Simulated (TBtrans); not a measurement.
# Conductance against thickness: layers of Al in Ir(111), on the host's sites

Runs of layers of Al in Ir(111), on the host's sites, by PBE in SIESTA and TBtrans, DZP basis; each point is a run of its own. The atoms stand where they were built, without relaxation. Spin–orbit coupling is left out. Both spins are treated alike.

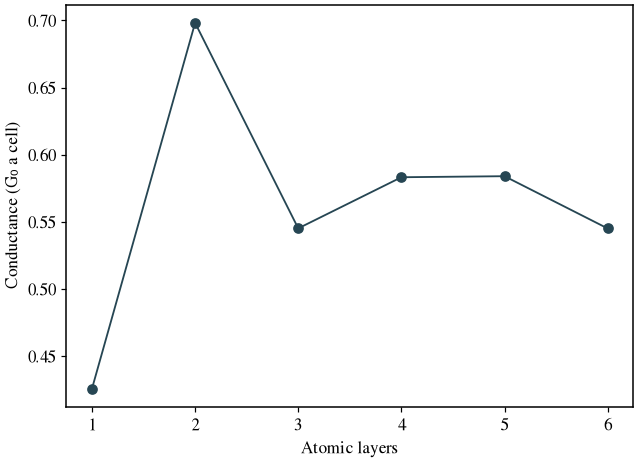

With one layer the conductance is 0.426 G₀ a cell, with six it is 0.545. It rises and falls from point to point rather than steadily; interference in the film and the limited mesh of k-points can both do that. In the plane the film is squeezed or stretched to the host's lattice.

Values given without a source come from calculations.

Measured cost of this study's runs, whether or not they are used above (TBtrans, transmission, PBE, k-mesh 10×10×2, basis DZP, transverse mesh 18×18), all on 4 MPI ranks of Arm Neoverse V1, shared host:

| formula | atoms | wall time |
| --- | --- | --- |
| AlIr14 | 15 | 56 s |
| Al2Ir13 | 15 | 61 s |
| AlIr4 | 15 | 59 s |
| Al2Ir7 | 18 | 62 s |
| Al5Ir13 | 18 | 62 s |
| AlIr2 | 18 | 61 s |

Each time is that of one step. Some steps read the files of earlier runs, which need not all be listed here.
